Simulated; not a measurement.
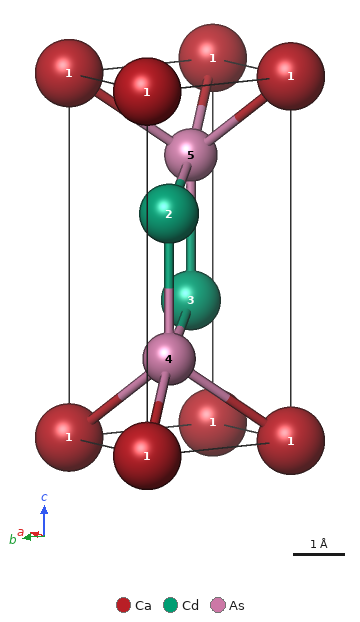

Fig. 1: The structure (ball-and-stick view of the cell of the calculation, seen at an oblique angle; atoms are numbered from 1 in the order of the input). Near neighbours in the crystal (not all of them lie inside the picture): Ca has 6 As at 3.08 Å; Cd has 4 As at 2.73 to 2.88 Å; As has 3 Ca at 3.08 Å and 4 Cd at 2.73 to 2.88 Å.

## Single-point calculation, with input and output: CaCd2As2

- system: CaCd2As2 (5 atoms in the cell)
- method: DFT, PBE, norm-conserving pseudopotentials, the program's default files, scalar-relativistic, no spin polarisation

It belongs to a series of runs on one base structure; here: product, norm-conserving files. Figures and captions count atoms from 1; the log counts them from 0 in places.

### The input
```yaml
crystal:
  lattice:
    - [4.4461118701, 0.0, 0.0]
    - [-2.2230559351, 3.8504458276, 0.0]
    - [0.0, 0.0, 7.2281690785]
  atoms:
    - { symbol: Ca, position: [0.0, 0.0, 0.0] }
    - { symbol: Cd, position: [0.3333333333, 0.6666666667, 0.6342166027] }
    - { symbol: Cd, position: [0.6666666667, 0.3333333333, 0.3657833973] }
    - { symbol: As, position: [0.3333333333, 0.6666666667, 0.2355229563] }
    - { symbol: As, position: [0.6666666667, 0.3333333333, 0.7644770437] }
kpoints:
  mp_grid: { grid: [9, 9, 5] }
scf:
  occupations: { method: fermi_dirac, width: 0.05 }
hamiltonian:
  xc: pbe
  pseudopotentials: { kind: nc }
output:
  forces: true
  stress: true
  eigenvalues: true
```

Hardware: 2 threads of AMD EPYC (Zen 5), 32 GiB of memory available, shared host.

Run as:
```bash
dft run input.yaml --threads 2 --pin off --max-ram 5120MiB --backend cpu --events-out ev --progress --plain --runs-dir out
```

### The program's output
```
Engine: dft, x86_64-unknown-linux-gnu
Pseudopotentials: kind: nc
Pseudopotential: Ca, nc, valence charge 10, recommended cutoff 925.187132 eV (normal), Ca.nc.paw (PseudoDojo's, or run here from an input of PseudoDojo's: the run reads no file of this project's for it)
Pseudopotential: Cd, nc, valence charge 20, recommended cutoff 1071 eV (normal), Cd.nc.paw
Pseudopotential: As, nc, valence charge 15, recommended cutoff 1142.878222 eV (normal), As.nc.paw
Functional definition: PBE
  parameter kappa = 0.804
  parameter beta = 0.06672455060314922
  exchange = pbe_x(kappa = kappa, mu = beta*pi^2/3)
  correlation = pbe_c(beta = beta)
Crystal: 5 atoms, lattice volume = 123.743 Å³
Basis set: ecut = 1142.878222 eV, 10863 PW (Γ), exchange–correlation on 100×100×160 points (8 copies of the dense FFT grid, shifted against one another)
Bands: 48, of which v1, the nominal top of the filled ones, is band 40 counted from 1 (39 counted from 0)
Symmetry: 12 space group operations
Space group: P-3m1 (ITA 164), of the structure as read, at distance tolerance 5.0e-5 Å
k-points: 50 of 405
Non-local potential: Ca, projectors of the file, l = 0: 2, l = 1: 2, l = 2: 2
Non-local potential: Cd, projectors of the file, l = 0: 2, l = 1: 2, l = 2: 2, l = 3: 1
Non-local potential: As, projectors of the file, l = 0: 2, l = 1: 2, l = 2: 2
Initial density: superposition of atomic densities (chi_scale 0.1, normalization cell, long waves kept (reshape's long-wave potential 0.05 eV rms))
Initial wavefunctions: pseudopotential atomic-orbital guess
Functional: x = pbe(κ = 0.804, μ = 0.2195149727645171), c = pbe(β = 0.06672455060314922)
SCF iter   1: F=—  HF=-16365.465295 eV  |F-HF|=—  |Δ(HF+E_count)|=         —  Δρ=5.34e-2  dr2=1.04e1  ethr=3.10e-3  ⟨swp⟩=13.9  Hψ=13243  notcnv=0
preconditioner: auto → Resta (q_TF=auto, 2.537 Å⁻¹)  ε∞=6.7  [insulator: Δε(μ)=0.121 eV  Ē_g=8.415 eV  σ=0.050 eV  W_gap=0.53  n_scr=34 (ndim 8)  ℏωp=20.0 eV  f_vac=0.025  D(μ)=0.19/eV (n_scr^D=0)  ε∞_Penn≈6.7]
SCF iter   2: F=—  HF=-16363.500661 eV  |F-HF|=—  |Δ(HF+E_count)|=    1.96e0  Δρ=2.07e-2  dr2=9.49e-1  ethr=3.10e-3  ⟨swp⟩=4.2  Hψ=4794  notcnv=0  defer=35
SCF iter   3: F=—  HF=-16363.288250 eV  |F-HF|=—  |Δ(HF+E_count)|=   2.12e-1  Δρ=7.41e-3  dr2=8.52e-2  ethr=1.19e-3  ⟨swp⟩=4.2  Hψ=3919  notcnv=0  defer=46
SCF iter   4: F=—  HF=-16363.279680 eV  |F-HF|=—  |Δ(HF+E_count)|=   8.57e-3  Δρ=1.91e-3  dr2=6.94e-3  ethr=1.07e-4  ⟨swp⟩=3.8  Hψ=4382  notcnv=0  defer=82
SCF iter   5: F=—  HF=-16363.280656 eV  |F-HF|=—  |Δ(HF+E_count)|=   9.76e-4  Δρ=7.90e-4  dr2=8.83e-4  ethr=8.68e-6  ⟨swp⟩=2.2  Hψ=3285  notcnv=0  defer=32
automatic band count: iteration 5 solves 47 bands in place of 48: the levels show a gap, and the empty bands left out lie too high to hold charge; the band table lists the bands solved (type scf.n_extra_bands for more)
SCF iter   6: F=—  HF=-16363.280902 eV  |F-HF|=—  |Δ(HF+E_count)|=   2.46e-4  Δρ=3.34e-4  dr2=1.94e-4  ethr=1.10e-6  ⟨swp⟩=2.0  Hψ=4317  notcnv=0  defer=32
SCF iter   7: F=—  HF=-16363.280987 eV  |F-HF|=—  |Δ(HF+E_count)|=   8.47e-5  Δρ=9.26e-5  dr2=1.33e-5  ethr=2.42e-7  ⟨swp⟩=2.0  Hψ=3222  notcnv=0  defer=32
SCF iter   8: F=—  HF=-16363.280755 eV  |F-HF|=—  |Δ(HF+E_count)|=   2.32e-4  Δρ=3.00e-5  dr2=2.04e-6  ethr=1.67e-8  ⟨swp⟩=2.2  Hψ=4217  notcnv=0  defer=32
SCF iter   9: F=—  HF=-16363.280756 eV  |F-HF|=—  |Δ(HF+E_count)|=   9.62e-7  Δρ=1.08e-5  dr2=2.93e-7  ethr=2.55e-9  ⟨swp⟩=2.0  Hψ=3670  notcnv=0  defer=32
SCF iter  10: F=-16363.280756 eV  HF=-16363.280756 eV  |F-HF|=1.33e-9  |Δ(HF+E_count)|=   5.52e-8  Δρ=2.77e-6  dr2=1.07e-8  ethr=1.25e-10  ⟨swp⟩=10.7  Hψ=12013  notcnv=0
SCF 1 converged in 10 iterations: F = -16363.280756 eV  dr2 = 1.07e-8
```

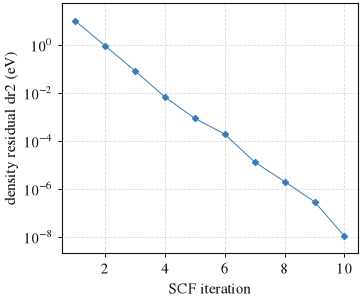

Fig. 2: Convergence of the self-consistent field: density residual dr2 against the SCF iteration. The residual falls at every step.

```
SCF converged after 10 iterations
Free energy (F): -16363.280756 eV
Harris-Foulkes:  -16363.280756 eV  (|F-HF|=1.33e-9)
Internal energy: -16363.280419 eV  (E = F + TS)
E sigma→0 (E₀):  -16363.280587 eV
Entropy (-TS):   -0.000337 eV (-0.067 meV/atom)
Fermi energy:    10.321895 eV
--- Per-component energies (eV) ---
  E_band       = -1521.153508
  E_kinetic    = 7761.860174
  E_local      = -15920.657173  (includes V_loc(G=0)·N_el)
  E_nonlocal   = -1846.000703
  E_hartree    = 5347.068592
  E_xc         = -2814.270448
  E_vxc        = -2210.491281  (∫ρ·V_xc dr)
  E_ewald      = -8891.280861
  E_smearing   = -0.000337  (= −TS)
  E_closure    = 0.000000  (closes the sum)
  Σ components = -16363.280756   (vs F -16363.280756, Δ=0.00e0)
--- Forces (eV/Å), atoms counted from 1 ---
  atom   1  Ca     0.00000000     0.00000000     0.00000000
  atom   2  Cd     0.00000000    -0.00000000    -0.00111979
  atom   3  Cd     0.00000000     0.00000000     0.00111979
  atom   4  As     0.00000000    -0.00000000    -0.00333844
  atom   5  As     0.00000000     0.00000000     0.00333844
  max |Σ_I F_I| component: 1.30e-16 eV/Å
--- Stress (GPa, compression-positive) ---
        0.029468      -0.000000       0.000000
       -0.000000       0.029468      -0.000000
        0.000000      -0.000000       0.007381
  P = ⅓ Tr σ = 0.0221 GPa (0.221 kbar)
--- Band table (eV; the first three rows and the last of 50) ---
  k-point 0: bands = ["-92.4865", "-92.4856", "-53.5391", "-53.5371", "-53.5371", "-53.5331", "-53.5320", "-53.5320", "-31.0530", "-24.8184", "-24.8184", "-24.8184", "-24.8184", "-24.8122", "-24.8122", "-24.8095", "-24.8095", "-24.8092", "-24.8092", "-12.0900", "-12.0361", "-12.0361", "-1.1271", "-0.5556", "1.2809", "1.2809", "1.2894", "1.2894", "1.6049", "1.6049", "1.7271", "1.7937", "1.8755", "1.8755", "5.2763", "8.9443", "8.9443", "9.9469", "10.1888", "10.1888", "10.3968", "10.9683", "12.5745", "12.7747", "12.7747", "13.7533", "13.7533"]
  k-point 1: bands = ["-92.4865", "-92.4856", "-53.5391", "-53.5371", "-53.5371", "-53.5331", "-53.5320", "-53.5320", "-31.0530", "-24.8185", "-24.8185", "-24.8183", "-24.8183", "-24.8122", "-24.8121", "-24.8095", "-24.8095", "-24.8092", "-24.8092", "-12.0900", "-12.0361", "-12.0361", "-1.0700", "-0.6031", "1.2790", "1.2790", "1.2902", "1.2902", "1.6070", "1.6070", "1.6710", "1.7575", "1.8742", "1.8742", "5.5448", "9.0266", "9.0266", "9.1580", "10.0351", "10.0351", "10.6428", "11.4319", "12.7596", "12.8257", "12.8257", "13.8188", "13.8188"]
  k-point 2: bands = ["-92.4865", "-92.4856", "-53.5391", "-53.5371", "-53.5371", "-53.5331", "-53.5320", "-53.5320", "-31.0530", "-24.8185", "-24.8185", "-24.8183", "-24.8183", "-24.8122", "-24.8121", "-24.8095", "-24.8095", "-24.8092", "-24.8092", "-12.0901", "-12.0361", "-12.0361", "-0.9221", "-0.7360", "1.2759", "1.2759", "1.2916", "1.2916", "1.5460", "1.6104", "1.6104", "1.7473", "1.8720", "1.8720", "6.0743", "8.3274", "9.2365", "9.2365", "9.7222", "9.7222", "10.7429", "11.7295", "12.8392", "12.8392", "13.5568", "14.1926", "14.1926"]
  k-point 49: bands = ["-92.4860", "-92.4860", "-53.5389", "-53.5389", "-53.5379", "-53.5318", "-53.5318", "-53.5314", "-31.0511", "-24.8184", "-24.8184", "-24.8184", "-24.8181", "-24.8120", "-24.8120", "-24.8094", "-24.8093", "-24.8093", "-24.8092", "-12.0795", "-12.0628", "-12.0628", "-0.4975", "-0.4975", "1.3325", "1.4574", "1.4981", "1.4981", "1.5720", "1.6409", "1.6409", "1.7902", "2.1887", "2.1887", "5.5913", "5.5913", "6.8933", "7.6586", "8.6439", "8.6439", "12.1586", "12.1586", "13.3667", "13.8905", "13.8905", "14.2409", "14.7034"]
```

### Summary

- outcome: converged
- space group (tolerance 0.01 Å): P-3m1 (164)
- electrons treated: 80
- free energy: −16363.2808 eV
- Fermi energy: 10.322 eV
- pressure: 0.02 GPa
- largest force (length of the vector): 0.003 eV/Å
- wall time: 13 s (CPU time 25 s)
- peak memory: 1.1 GiB
